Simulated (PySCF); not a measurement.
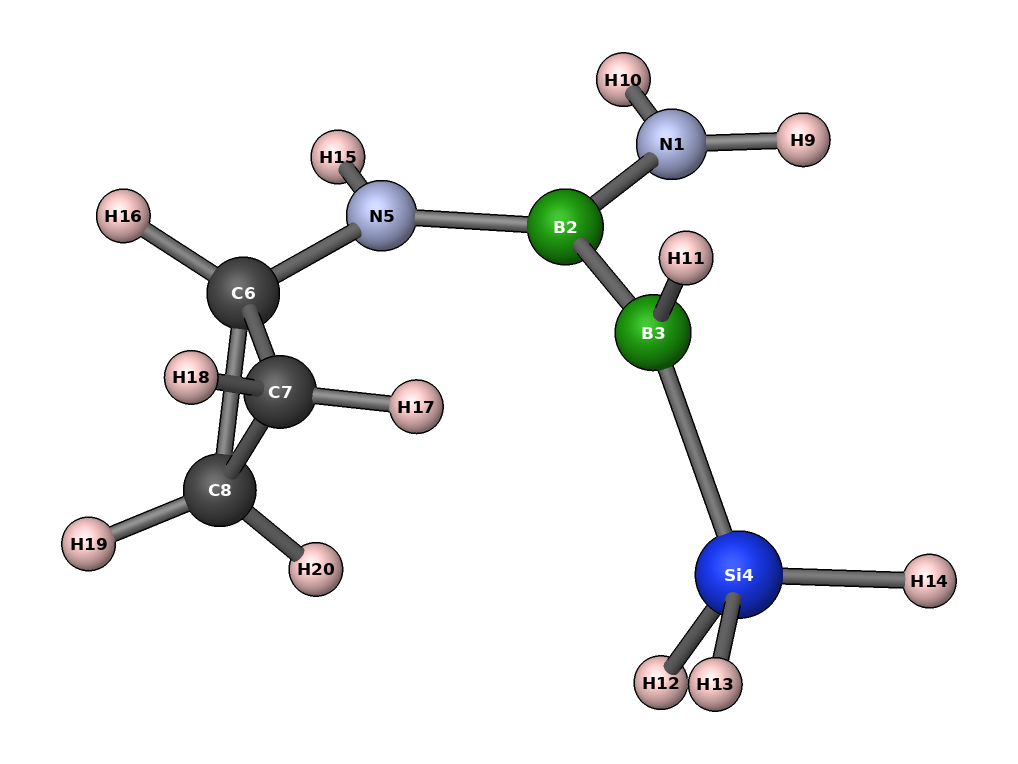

The questions are on isotropic NMR shieldings of the C atoms. The geometry was computed by an optimisation with GFN2-xTB. No frequency run is at hand to confirm it as a minimum. Method: GIAO PBE0/pcSseg-1 NMR shielding, non-relativistic, gas phase (PySCF 2.14.0).

List the isotropic NMR shieldings of the C atoms.

```json
{"atom": "C6", "σ (ppm)": "155.8"}
{"atom": "C7", "σ (ppm)": "170.7"}
{"atom": "C8", "σ (ppm)": "174.4"}
```

The geometry is semi-empirical. Around B, Si such bond lengths and angles can be off by a tenth of an ångström or more and by several degrees, and values that hang on the shape move with them.

Cost: the PBE0/pcSseg-1 NMR shielding run behind this (20 atoms in its input) needed 88 s (wall time) on one thread of Arm Neoverse N1, with a peak memory of 0.92 GiB. The host was shared, so the time is rough.
